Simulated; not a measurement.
# C4H12Ge: geometry relaxation

System: C4H12Ge, SMILES [CH3][Ge]([CH3])([CH3])[CH3].
Method: PBE0/def2-SVP, RKS.

The geometry comes from this level: PBE0-D4/def2-TZVP. Figures and captions count atoms from 1; the log counts them from 0 in places.

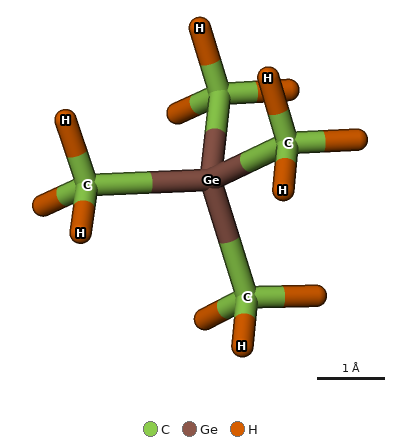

*The input geometry (stick view, seen at a tilt). Sticks mark near contacts.*

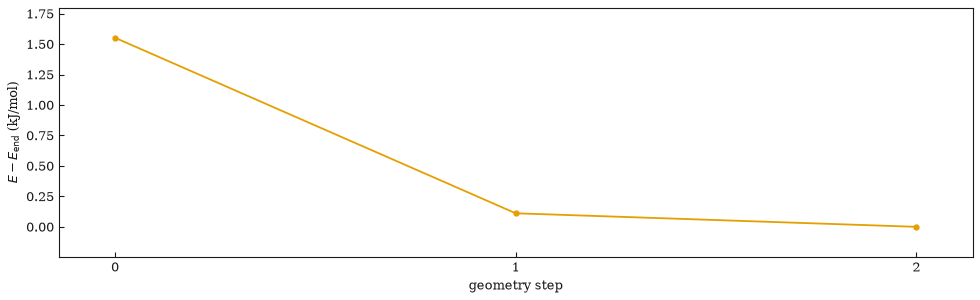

*Progress of the relaxation, step by step (the first geometry is step 0 here and step 1 in the log).*

After 2 geometry steps the energy has fallen by 1.55 kJ/mol. Largest force component: 0.3 eV/Å at the start, 0.0093 eV/Å at the end. The largest moves after the best rigid fit, 0.010 Å, are those of 12 atoms (H6, H7, H8, H9 and others). By element the largest moves are H 0.010 Å, C 0.001 Å. Ge stays in place. Among the contacts that change: C1–H6 1.092 → 1.101 Å. (Atoms are counted from 1 in the order of the input.)

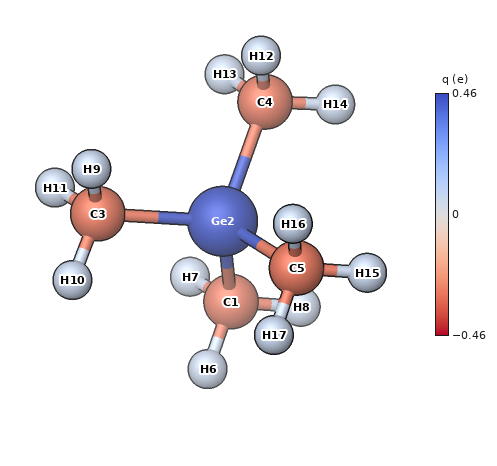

*Mulliken charges, as the colour of each atom (ball-and-stick view, seen at a tilt; atoms are numbered from 1 in the order of the input).*

By element: C −0.30, Ge +0.44 and H +0.06 e.

The input and output of the run follow.

The input:
```yaml
crystal:
  periodic: [false, false, false]
  atoms:
    - {symbol: C, position_ang: [-0.367480, 0.718160, -1.784830]}
    - {symbol: Ge, position_ang: [-0.000050, 0.000060, 0.000040]}
    - {symbol: C, position_ang: [1.899890, 0.229070, 0.417460]}
    - {symbol: C, position_ang: [-0.452680, -1.905120, 0.043200]}
    - {symbol: C, position_ang: [-1.079730, 0.957890, 1.324170]}
    - {symbol: H, position_ang: [-0.121990, 1.781080, -1.830470]}
    - {symbol: H, position_ang: [0.225690, 0.197440, -2.539250]}
    - {symbol: H, position_ang: [-1.422960, 0.599720, -2.037950]}
    - {symbol: H, position_ang: [2.126410, -0.165000, 1.410210]}
    - {symbol: H, position_ang: [2.173880, 1.285800, 0.398230]}
    - {symbol: H, position_ang: [2.520450, -0.298470, -0.309700]}
    - {symbol: H, position_ang: [-0.254160, -2.325970, 1.030950]}
    - {symbol: H, position_ang: [0.138530, -2.458280, -0.689380]}
    - {symbol: H, position_ang: [-1.509500, -2.055290, -0.186490]}
    - {symbol: H, position_ang: [-2.144060, 0.843090, 1.109260]}
    - {symbol: H, position_ang: [-0.889920, 0.572200, 2.327840]}
    - {symbol: H, position_ang: [-0.842310, 2.023590, 1.316720]}
basis:
  gaussian:
    orbitals: def2-SVP
hamiltonian:
  xc: {name: PBE0}
total_charge: 0
relax: {}
```

Launched with:
```bash
dft run in.yaml --threads 1 --pin off --max-ram 3480MiB --events-out events.jsonl --progress --plain --runs-dir runs
```

Log:
```
The last accepted step is kept in runs//last_step.txt (removed where the run ends without a failure and the disk answers)
Functional definition: PBE0
  name "PBE0"
  parameter a = 0.25
  parameter kappa = 0.804
  parameter beta = 0.06672455060314922
  exchange = (1 - a)*pbe_x(kappa = kappa, mu = beta*pi^2/3) + a*exact_x
  correlation = pbe_c(beta = beta)
1644 factors; integrals over basis functions are off by at most 3.6e-4 eV
mean field evaluation 1: about -60826.7816 eV, gradient 7.6e1 eV
mean field evaluation 2: about -60824.6673 eV, gradient 7.9e1 eV
mean field evaluation 4: about -60840.2695 eV, gradient 1.6e0 eV
mean field evaluation 8: about -60840.2783 eV, gradient 3.8e-2 eV
mean field -60840.27830492 eV, -2235.8389886842 hartree, gradient 7.6e-5 eV, S^2 0.000000; 0 other end points of the search recorded, 0 dependent functions left out
the calculation of the forces begins
reference -60840.27833673 eV, -2235.8389898528 hartree; 34, 34 occupied and 114, 114 virtual orbitals, 1644 factors
relax step   1: F+E_penalty+E_count = -60840.27830492 eV  Δ(F+E_penalty+E_count) = +0.000e0 eV  max|allowed force component| = 2.970e-1 eV/Å  Δτ_max = 0.0000 Å  (23 SCF iters, accepted)
these checks for a lower state are left out or cut short: starts, cluster_reference, orbital_swaps, neighbouring_geometries, increment
1644 factors; integrals over basis functions are off by at most 3.7e-4 eV
mean field evaluation 16: about -60840.2932 eV, gradient 1.0e-1 eV
mean field -60840.29323842 eV, -2235.8395374801 hartree, gradient 8.1e-5 eV, S^2 0.000000; 0 other end points of the search recorded, 0 dependent functions left out
the calculation of the forces begins
reference -60840.29327020 eV, -2235.8395386480 hartree; 34, 34 occupied and 114, 114 virtual orbitals, 1644 factors
relax step   2: F+E_penalty+E_count = -60840.29323842 eV  Δ(F+E_penalty+E_count) = -1.493e-2 eV  max|allowed force component| = 9.439e-2 eV/Å  Δτ_max = 0.0073 Å  (25 SCF iters, accepted)
these checks for a lower state are left out or cut short: starts, cluster_reference, orbital_swaps, neighbouring_geometries, increment
1644 factors; integrals over basis functions are off by at most 3.8e-4 eV
mean field -60840.29439063 eV, -2235.8395798229 hartree, gradient 1.7e-5 eV, S^2 0.000000; 0 other end points of the search recorded, 0 dependent functions left out
the calculation of the forces begins
reference -60840.29442241 eV, -2235.8395809907 hartree; 34, 34 occupied and 114, 114 virtual orbitals, 1644 factors
relax step   3: F+E_penalty+E_count = -60840.29439063 eV  Δ(F+E_penalty+E_count) = -1.152e-3 eV  max|allowed force component| = 9.346e-3 eV/Å  Δτ_max = 0.0030 Å  (22 SCF iters, accepted)
1644 factors; integrals over basis functions are off by at most 3.8e-4 eV
mean field evaluation 32: about -60840.2889 eV, gradient 2.1e-1 eV
mean field -60840.29439063 eV, -2235.8395798229 hartree, gradient 1.7e-5 eV, S^2 0.000000; 1 other end points of the search recorded, 0 dependent functions left out
the calculation of the forces begins
reference -60840.29442241 eV, -2235.8395809907 hartree; 34, 34 occupied and 114, 114 virtual orbitals, 1644 factors
Total energy: -60840.29442241 eV, -2235.8395809907 hartree
Atom 0 at    -0.367745     0.718614    -1.786053 Å, force     0.001668    -0.003439     0.008775 eV/Å
Atom 1 at    -0.000020     0.000024     0.000019 Å, force     0.000375    -0.000454    -0.000338 eV/Å
Atom 2 at     1.901185     0.229294     0.417753 Å, force    -0.009346    -0.000866    -0.001852 eV/Å
Atom 3 at    -0.453034    -1.906427     0.043218 Å, force     0.001982     0.009318    -0.000170 eV/Å
Atom 4 at    -1.080394     0.958501     1.325075 Å, force     0.005400    -0.004686    -0.006495 eV/Å
Atom 5 at    -0.120655     1.790086    -1.834385 Å, force    -0.000118     0.001180    -0.001311 eV/Å
Atom 6 at     0.229012     0.194808    -2.548257 Å, force     0.000112     0.000135    -0.001572 eV/Å
Atom 7 at    -1.431422     0.600500    -2.043117 Å, force    -0.000943     0.000484    -0.001462 eV/Å
Atom 8 at     2.131831    -0.167572     1.418124 Å, force     0.001515    -0.000059     0.000929 eV/Å
Atom 9 at     2.179426     1.294036     0.399186 Å, force     0.001675     0.000876     0.000351 eV/Å
Atom 10 at     2.528713    -0.301493    -0.314314 Å, force     0.001458    -0.000150    -0.000189 eV/Å
Atom 11 at    -0.254133    -2.332643     1.038317 Å, force    -0.000238    -0.001571     0.000646 eV/Å
Atom 12 at     0.142186    -2.466114    -0.694285 Å, force     0.000068    -0.001506    -0.000393 eV/Å
Atom 13 at    -1.517983    -2.060082    -0.188546 Å, force    -0.001032    -0.001581    -0.000116 eV/Å
Atom 14 at    -2.153820     0.843956     1.110412 Å, force    -0.001345     0.000552     0.000735 eV/Å
Atom 15 at    -0.890418     0.571309     2.337712 Å, force    -0.000616     0.000429     0.001537 eV/Å
Atom 16 at    -0.842721     2.033173     1.319150 Å, force    -0.000615     0.001339     0.000925 eV/Å
Dipole moment:    -0.000029     0.000035     0.000026 e Å
```

Trajectory as extended XYZ (Å, eV, eV/Å), 3 frames, from step=1 to step=3:
```
17
Properties=species:S:1:pos:R:3:forces:R:3 step=1 energy=-60840.27830
C    -0.3675    0.7182   -1.7848    0.0573  -0.1120   0.2787
Ge   -0.0001    0.0001    0.0000    0.0006  -0.0007  -0.0004
C     1.8999    0.2291    0.4175   -0.2968  -0.0358  -0.0647
C    -0.4527   -1.9051    0.0432    0.0702   0.2970  -0.0068
C    -1.0797    0.9579    1.3242    0.1685  -0.1496  -0.2069
H    -0.1220    1.7811   -1.8305    0.0668   0.2954  -0.0174
H     0.2257    0.1974   -2.5393    0.1628  -0.1420  -0.2129
H    -1.4230    0.5997   -2.0379   -0.2926  -0.0307  -0.0748
H     2.1264   -0.1650    1.4102    0.0677  -0.1081   0.2751
H     2.1739    1.2858    0.3982    0.0811   0.2928  -0.0041
H     2.5204   -0.2985   -0.3097    0.1761  -0.1450  -0.1997
H    -0.2542   -2.3260    1.0310    0.0534  -0.1211   0.2725
H     0.1385   -2.4583   -0.6894    0.1617  -0.1573  -0.2017
H    -1.5095   -2.0553   -0.1865   -0.2925  -0.0468  -0.0632
H    -2.1441    0.8431    1.1093   -0.2965  -0.0292  -0.0558
H    -0.8899    0.5722    2.3278    0.0496  -0.1040   0.2808
H    -0.8423    2.0236    1.3167    0.0627   0.2969   0.0015
17
Properties=species:S:1:pos:R:3:forces:R:3 step=2 energy=-60840.29324
C    -0.3677    0.7186   -1.7859    0.0184  -0.0357   0.0885
Ge    0.0000    0.0000    0.0000   -0.0003   0.0003   0.0003
C     1.9010    0.2293    0.4178   -0.0943  -0.0118  -0.0209
C    -0.4530   -1.9062    0.0432    0.0227   0.0944  -0.0022
C    -1.0802    0.9584    1.3249    0.0534  -0.0475  -0.0658
H    -0.1209    1.7878   -1.8325    0.0154   0.0753  -0.0100
H     0.2286    0.1950   -2.5453    0.0390  -0.0328  -0.0585
H    -1.4294    0.5999   -2.0411   -0.0735  -0.0053  -0.0241
H     2.1296   -0.1670    1.4163    0.0228  -0.0260   0.0693
H     2.1773    1.2922    0.3987    0.0259   0.0731   0.0003
H     2.5258   -0.3010   -0.3135    0.0499  -0.0350  -0.0480
H    -0.2538   -2.3302    1.0367    0.0117  -0.0361   0.0675
H     0.1415   -2.4633   -0.6934    0.0385  -0.0452  -0.0497
H    -1.5160   -2.0581   -0.1880   -0.0737  -0.0175  -0.0156
H    -2.1511    0.8432    1.1093   -0.0768  -0.0041  -0.0095
H    -0.8897    0.5709    2.3348    0.0088  -0.0226   0.0737
H    -0.8419    2.0306    1.3179    0.0120   0.0765   0.0046
17
Properties=species:S:1:pos:R:3:forces:R:3 step=3 energy=-60840.29439
C    -0.3677    0.7186   -1.7861    0.0017  -0.0034   0.0088
Ge    0.0000    0.0000    0.0000    0.0004  -0.0005  -0.0003
C     1.9012    0.2293    0.4178   -0.0093  -0.0009  -0.0019
C    -0.4530   -1.9064    0.0432    0.0020   0.0093  -0.0002
C    -1.0804    0.9585    1.3251    0.0054  -0.0047  -0.0065
H    -0.1207    1.7901   -1.8344   -0.0001   0.0012  -0.0013
H     0.2290    0.1948   -2.5483    0.0001   0.0001  -0.0016
H    -1.4314    0.6005   -2.0431   -0.0009   0.0005  -0.0015
H     2.1318   -0.1676    1.4181    0.0015  -0.0001   0.0009
H     2.1794    1.2940    0.3992    0.0017   0.0009   0.0004
H     2.5287   -0.3015   -0.3143    0.0015  -0.0001  -0.0002
H    -0.2541   -2.3326    1.0383   -0.0002  -0.0016   0.0006
H     0.1422   -2.4661   -0.6943    0.0001  -0.0015  -0.0004
H    -1.5180   -2.0601   -0.1885   -0.0010  -0.0016  -0.0001
H    -2.1538    0.8440    1.1104   -0.0013   0.0006   0.0007
H    -0.8904    0.5713    2.3377   -0.0006   0.0004   0.0015
H    -0.8427    2.0332    1.3192   -0.0006   0.0013   0.0009
```

Summary:

- outcome: converged
- total energy: −2235.839581 hartree
- basis functions: 148
- largest force: 0.010 eV/Å
- SCF solution under orbital rotations: stable
- dipole moment: 0.00 D
- hardware: 1 thread of AMD EPYC (Zen 5), 32 GiB of memory available, shared host
- wall time: 17 s
- peak memory: 0.45 GiB
